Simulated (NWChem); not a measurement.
Coordinates of GeH₄O₂, SMILES [OH][GeH2][OH], singlet (Å):

```xyz
7

O     -0.6619    -1.4625    -0.0842
Ge     0.3405     0.0022    -0.0053
O     -0.6596     1.4673    -0.0637
H     -0.9779    -1.7594     0.7749
H      1.1567    -0.0233     1.3059
H      1.1577     0.0340    -1.2926
H     -1.2151     1.5908     0.7128
```

Unscaled harmonic wavenumbers and double-harmonic intensities, PBE0/def2-SVP with NWChem 7.3.0, at a geometry relaxed at this level, isolated molecule. Lorentzian lines of 12 cm⁻¹ full width. Close modes add up in the curve.

Q: Predict the infrared spectrum.

A: The most intense lines lie at 726.5 cm⁻¹ (178.7 km/mol), 2134.5 cm⁻¹ (142.2 km/mol) and 274.2 cm⁻¹ (136.6 km/mol). It has no imaginary mode, so it is a minimum.

```tsv
cm⁻¹	km/mol
62.5	73.5
226.4	44.3
274.2	136.6
539.2	54.8
688.3	29.7
711.1	73.5
726.5	178.7
835.8	53.7
848.4	60.8
884.6	113.7
914.0	74.4
2134.5	142.2
2239.4	82.1
3913.4	58.9
3917.9	86.6
```

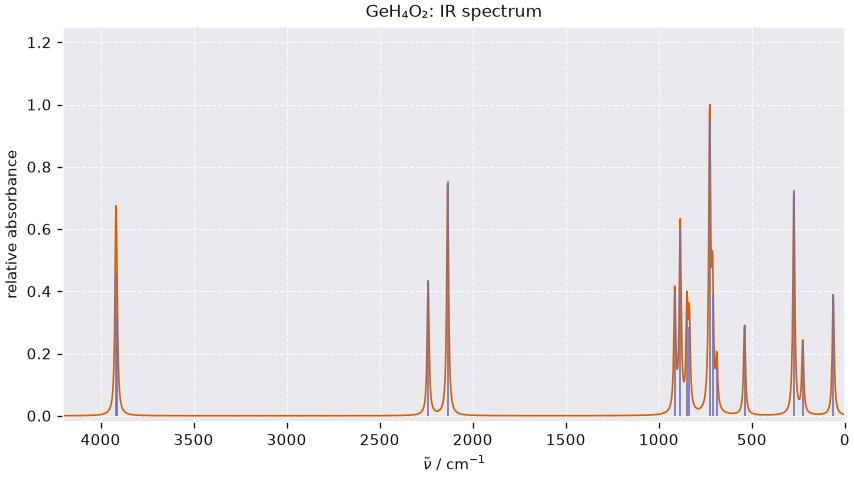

Caveats: double-zeta basis.

Time and hardware: the NWChem run behind this (7 atoms in its input) took 2.1 min (wall time) on one thread of AMD EPYC 9B45 (Zen 5). Launch command: `nwchem work.nw > work.out`. The host was shared with other jobs, which can slow a run.
